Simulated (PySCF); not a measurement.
# Geometry relaxation of C₈H₂₀O₄Si (charge +1) (part 1 of 2)

- system: C₈H₂₀O₄Si, charge +1, multiplicity 2, SMILES CCO[Si](OCC)(OCC)[O+]CC
- method: PBE0-D3(BJ)/def2-SVP geometry optimisation, gas phase (PySCF 2.14.0)

The run did not end well.

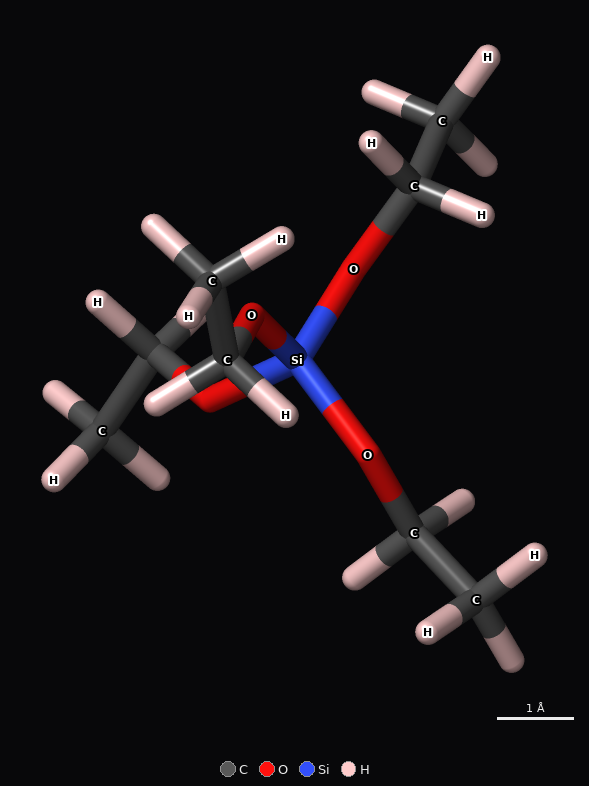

*The structure as given in the input (stick view, seen at an oblique angle).*

Bond lengths as drawn: C–C 1.51 Å, C–H 1.09 to 1.10 Å, C–O 1.40 Å and O–Si 1.62 Å.

The input
```
{"job": {"xc": "PBE0", "basis": "def2-SVP", "d3": "d3bj", "grid": 1, "kind": "geom"}, "charge": 1, "multiplicity": 2}
C     -1.334567    -2.946255    -2.222384
C     -0.366128    -2.394906    -1.198132
O     -0.644465    -1.044702    -0.937723
Si     0.058515     0.085381    -0.016826
O     -0.317794     0.033989     1.555649
C     -1.464510     0.361299     2.294544
C     -1.251931     0.056696     3.761989
O     -0.428799     1.509899    -0.617009
C     -0.825791     1.914306    -1.896730
C     -1.510159     3.264108    -1.842232
O      1.662617    -0.122042    -0.095366
C      2.712685     0.222896     0.762879
C      3.984371    -0.495997     0.363251
H     -2.359900    -2.869996    -1.866192
H     -1.261391    -2.380811    -3.149479
H     -1.107023    -3.988856    -2.421446
H      0.671383    -2.483221    -1.544834
H     -0.436844    -2.966884    -0.261454
H     -1.696045     1.423618     2.141578
H     -2.322593    -0.206960     1.907695
H     -1.027323    -0.997662     3.910204
H     -2.145849     0.308343     4.323976
H     -0.412782     0.632663     4.147479
H     -1.470253     1.145238    -2.340781
H      0.070040     1.982878    -2.533429
H     -0.868639     4.003286    -1.366807
H     -1.751649     3.596462    -2.847193
H     -2.425478     3.192897    -1.257141
H      2.872960     1.310509     0.701287
H      2.426168     0.003836     1.799112
H      3.846173    -1.572165     0.450677
H      4.244775    -0.277167    -0.670308
H      4.800977    -0.184522     1.007106
```

The first line tells a small driver script what to run in PySCF; the rest is the geometry in Å.

Launch command:
```bash
OMP_NUM_THREADS=1 python <driver script> task.json out
```

Output
```
step   0  E = -905.75703588  max force = 0.014871
step   1  E = -905.76445423  max force = 0.011680
step   2  E = -905.76614194  max force = 0.004667
step   3  E = -905.76678369  max force = 0.002803
step   4  E = -905.76708335  max force = 0.004276
step   5  E = -905.76742551  max force = 0.001700
step   6  E = -905.76770026  max force = 0.001681
step   7  E = -905.76778231  max force = 0.001100
step   8  E = -905.76783632  max force = 0.000479
step   9  E = -905.76788486  max force = 0.000523
step  10  E = -905.76805078  max force = 0.001694
step  11  E = -905.76794222  max force = 0.002287
step  12  E = -905.76817422  max force = 0.001537
step  13  E = -905.76824656  max force = 0.000987
step  14  E = -905.76836561  max force = 0.000853
step  15  E = -905.76839931  max force = 0.000793
step  16  E = -905.76745526  max force = 0.002269
step  17  E = -905.76844454  max force = 0.001132
step  18  E = -905.76843657  max force = 0.000607
step  19  E = -905.76845980  max force = 0.000377
step  20  E = -905.76848438  max force = 0.000269
optimisation timeout
```

Trajectory as extended XYZ (Å, eV, eV/Å), 7 of the 21 frames kept, from step=0 to step=20
```
33
Properties=species:S:1:pos:R:3:forces:R:3 step=0 energy=-24646.90434
C    -1.3346   -2.9463   -2.2224    0.3966   0.4405   0.4514
C    -0.3661   -2.3949   -1.1981   -0.4674  -0.3973  -0.3408
O    -0.6445   -1.0447   -0.9377   -0.2644   0.0692  -0.2554
Si    0.0585    0.0854   -0.0168   -0.5386  -0.6889   0.2615
O    -0.3178    0.0340    1.5556    0.1812   0.0128   0.3248
C    -1.4645    0.3613    2.2945   -0.0809  -0.3026   0.6920
C    -1.2519    0.0567    3.7620    0.0941   0.1375  -0.7249
O    -0.4288    1.5099   -0.6170    0.3373   0.7647  -0.2902
C    -0.8258    1.9143   -1.8967   -0.6538   0.3938   0.0625
C    -1.5102    3.2641   -1.8422    0.3430  -0.5027   0.2098
O     1.6626   -0.1220   -0.0954    0.6855   0.3680  -0.3389
C     2.7127    0.2229    0.7629    0.4857  -0.5726   0.0527
C     3.9844   -0.4960    0.3633   -0.6096   0.2244  -0.0357
H    -2.3599   -2.8700   -1.8662   -0.3770  -0.0211   0.1691
H    -1.2614   -2.3808   -3.1495    0.0545   0.1506  -0.3931
H    -1.1070   -3.9889   -2.4215    0.0816  -0.4451  -0.1126
H     0.6714   -2.4832   -1.5448    0.2673  -0.0244  -0.0583
H    -0.4368   -2.9669   -0.2615    0.0561  -0.1158   0.2610
H    -1.6961    1.4236    2.1416   -0.0489   0.2652  -0.0727
H    -2.3226   -0.2070    1.9077   -0.2160  -0.0891  -0.1747
H    -1.0273   -0.9977    3.9102    0.0216  -0.4117   0.0407
H    -2.1458    0.3083    4.3240   -0.3659   0.1164   0.2702
H    -0.4128    0.6327    4.1475    0.2709   0.2579   0.2000
H    -1.4703    1.1452   -2.3408   -0.0648  -0.2441  -0.1391
H     0.0700    1.9829   -2.5334    0.3299  -0.0131  -0.1187
H    -0.8686    4.0033   -1.3668    0.2583   0.3085   0.1095
H    -1.7516    3.5965   -2.8472   -0.1073   0.1327  -0.4151
H    -2.4255    3.1929   -1.2571   -0.3786  -0.0321   0.1611
H     2.8730    1.3105    0.7013   -0.0378   0.3381  -0.0660
H     2.4262    0.0038    1.7991   -0.1235   0.0367   0.2603
H     3.8462   -1.5722    0.4507   -0.0169  -0.4050   0.1001
H     4.2448   -0.2772   -0.6703    0.1428   0.1296  -0.3690
H     4.8010   -0.1845    1.0071    0.3448   0.1190   0.2785
33
Properties=species:S:1:pos:R:3:forces:R:3 step=3 energy=-24647.16959
C    -1.6223   -2.8600   -2.0981    0.0381   0.0010  -0.0608
C    -0.5525   -2.3821   -1.1540   -0.0937   0.0066   0.0556
O    -0.6358   -0.9552   -1.0256    0.0150  -0.0148  -0.0140
Si    0.0616    0.0933   -0.0292    0.0561   0.0596  -0.0988
O    -0.2462    0.0675    1.5452   -0.0173   0.0102   0.0609
C    -1.4555    0.1432    2.3131    0.0407  -0.1441   0.0106
C    -1.1744   -0.2933    3.7260    0.0010   0.0842   0.0260
O    -0.2334    1.6248   -0.6610    0.0831  -0.0717   0.0017
C    -0.6593    1.9913   -1.9446   -0.0020  -0.0073  -0.0275
C    -1.3740    3.3234   -1.9080   -0.0086  -0.0153   0.0011
O     1.7261    0.0853   -0.2105   -0.0782   0.0725   0.0105
C     2.7252    0.4265    0.7175   -0.0130   0.0222   0.0155
C     4.0143   -0.2924    0.3929   -0.0053  -0.0048   0.0155
H    -2.6282   -2.6491   -1.7060    0.0286   0.0125   0.0005
H    -1.5155   -2.3731   -3.0793   -0.0202  -0.0211   0.0202
H    -1.5296   -3.9463   -2.2458   -0.0125   0.0169   0.0154
H     0.4525   -2.6328   -1.5301   -0.0064   0.0052  -0.0038
H    -0.6688   -2.8406   -0.1573    0.0251   0.0083  -0.0135
H    -1.8121    1.1849    2.2819    0.0004   0.0140   0.0016
H    -2.2216   -0.4965    1.8434   -0.0009   0.0341  -0.0118
H    -0.8611   -1.3468    3.7687    0.0031   0.0244  -0.0253
H    -2.0818   -0.1771    4.3371    0.0123  -0.0194  -0.0108
H    -0.3835    0.3305    4.1695   -0.0216  -0.0333   0.0093
H    -1.2489    1.1717   -2.3890   -0.0189   0.0069  -0.0087
H     0.2584    2.0881   -2.5709   -0.0050  -0.0017   0.0387
H    -0.7247    4.1224   -1.5225   -0.0083  -0.0224   0.0083
H    -1.6820    3.5877   -2.9304    0.0036  -0.0028   0.0205
H    -2.2702    3.2550   -1.2734    0.0115   0.0139  -0.0276
H     2.8843    1.5252    0.6293   -0.0113  -0.0226  -0.0240
H     2.3551    0.2475    1.7409    0.0205  -0.0169   0.0148
H     3.8701   -1.3812    0.4580    0.0188   0.0227   0.0035
H     4.3756   -0.0403   -0.6144   -0.0208  -0.0094   0.0098
H     4.7812    0.0074    1.1224   -0.0140  -0.0076  -0.0134
33
Properties=species:S:1:pos:R:3:forces:R:3 step=7 energy=-24647.19677
C    -1.9947   -2.6657   -1.8337   -0.0124  -0.0010  -0.0159
C    -0.7704   -2.3240   -1.0290    0.0198  -0.0042   0.0175
O    -0.5519   -0.9085   -1.0736    0.0340   0.0056  -0.0047
Si    0.1255    0.1435   -0.0686   -0.0494  -0.0369   0.0566
O    -0.1782    0.0548    1.5068   -0.0001   0.0110  -0.0480
C    -1.3751   -0.1841    2.2575   -0.0284   0.0312  -0.0237
C    -1.0247   -0.8333    3.5684    0.0035  -0.0126   0.0211
O    -0.1761    1.6670   -0.7023   -0.0065   0.0299  -0.0141
C    -0.5073    2.0289   -2.0202    0.0010  -0.0185   0.0270
C    -1.2714    3.3317   -2.0319   -0.0090   0.0219  -0.0129
O     1.7867    0.2464   -0.2372    0.0332  -0.0056   0.0022
C     2.7498    0.6700    0.6993   -0.0298  -0.0129  -0.0091
C     4.0621   -0.0394    0.4509    0.0277   0.0007  -0.0011
H    -2.8904   -2.1804   -1.4191    0.0008  -0.0033   0.0034
H    -1.8749   -2.3463   -2.8791   -0.0047  -0.0022   0.0033
H    -2.1572   -3.7534   -1.8253    0.0046   0.0053   0.0055
H     0.1267   -2.8128   -1.4410   -0.0034   0.0015  -0.0052
H    -0.8755   -2.6460    0.0209   -0.0015   0.0032  -0.0050
H    -1.8684    0.7888    2.4147    0.0080  -0.0123   0.0071
H    -2.0604   -0.8144    1.6654    0.0108   0.0009   0.0094
H    -0.5340   -1.8050    3.4114   -0.0028  -0.0010  -0.0019
H    -1.9383   -1.0001    4.1576    0.0046   0.0015  -0.0035
H    -0.3518   -0.1912    4.1550   -0.0016  -0.0037  -0.0034
H    -1.0334    1.1944   -2.5137    0.0093   0.0016   0.0002
H     0.4579    2.1626   -2.5575   -0.0060   0.0023  -0.0042
H    -0.6991    4.1363   -1.5493   -0.0046  -0.0016  -0.0005
H    -1.4660    3.6190   -3.0753    0.0028   0.0012   0.0050
H    -2.2344    3.2195   -1.5132    0.0064  -0.0065   0.0017
H     2.8860    1.7601    0.5314    0.0064  -0.0022   0.0058
H     2.3610    0.5389    1.7223   -0.0016   0.0070  -0.0097
H     3.9588   -1.1190    0.6308   -0.0101   0.0034  -0.0036
H     4.4128    0.1192   -0.5784    0.0014  -0.0015   0.0052
H     4.8162    0.3621    1.1434   -0.0024  -0.0024  -0.0047
33
Properties=species:S:1:pos:R:3:forces:R:3 step=10 energy=-24647.20407
C    -2.0548   -2.5623   -1.6050    0.0343  -0.0132   0.0144
C    -0.6969   -2.2495   -1.0323   -0.0387   0.0264  -0.0288
O    -0.4324   -0.8453   -1.1469   -0.0571  -0.0497  -0.0184
Si    0.1652    0.2240   -0.1111    0.0670   0.0871  -0.0275
O    -0.1935    0.1154    1.4474    0.0194  -0.0177   0.0575
C    -1.3797   -0.2213    2.1748    0.0000  -0.0374   0.0034
C    -1.0261   -1.1107    3.3379    0.0104   0.0248  -0.0136
O    -0.1511    1.7495   -0.7305    0.0239  -0.0402   0.0234
C    -0.4528    2.1274   -2.0495    0.0113   0.0273  -0.0443
C    -1.3552    3.3434   -2.0527    0.0141  -0.0327   0.0234
O     1.8321    0.3446   -0.2321   -0.0536  -0.0007  -0.0160
C     2.7763    0.7264    0.7346    0.0297   0.0481   0.0300
C     4.0429   -0.0911    0.5668   -0.0335  -0.0053  -0.0189
H    -2.8500   -2.0307   -1.0619   -0.0018   0.0035   0.0078
H    -2.1070   -2.2828   -2.6667   -0.0042   0.0115  -0.0057
H    -2.2478   -3.6418   -1.5250   -0.0115  -0.0097  -0.0118
H     0.0969   -2.7755   -1.5844    0.0083  -0.0036   0.0005
H    -0.6313   -2.5538    0.0255    0.0162  -0.0051   0.0123
H    -1.8310    0.7219    2.5188   -0.0023   0.0105   0.0009
H    -2.1000   -0.7137    1.5006   -0.0133   0.0076  -0.0130
H    -0.5764   -2.0548    2.9965   -0.0051  -0.0013  -0.0055
H    -1.9319   -1.3496    3.9133   -0.0091  -0.0008   0.0053
H    -0.3164   -0.6075    4.0099    0.0062  -0.0061   0.0091
H    -0.8605    1.2665   -2.6031   -0.0188  -0.0055  -0.0061
H     0.5147    2.3954   -2.5278    0.0069   0.0019   0.0128
H    -0.9008    4.1789   -1.5030    0.0041   0.0057   0.0050
H    -1.5218    3.6579   -3.0925   -0.0065  -0.0044  -0.0102
H    -2.3243    3.1008   -1.5943   -0.0122   0.0060  -0.0080
H     3.0122    1.7939    0.5371   -0.0014  -0.0032  -0.0123
H     2.3369    0.6598    1.7420    0.0019  -0.0176   0.0131
H     3.8404   -1.1524    0.7677    0.0105  -0.0078   0.0110
H     4.4473    0.0092   -0.4495    0.0071  -0.0007  -0.0069
H     4.7951    0.2716    1.2814   -0.0022   0.0023   0.0172
```

Cost: the PBE0-D3(BJ)/def2-SVP geometry optimisation behind this (33 atoms in its input) was stopped at its time limit after 47 min of wall time on one thread of Arm Neoverse V1, with a peak memory of 1.8 GiB. The host was shared, so the time is rough.
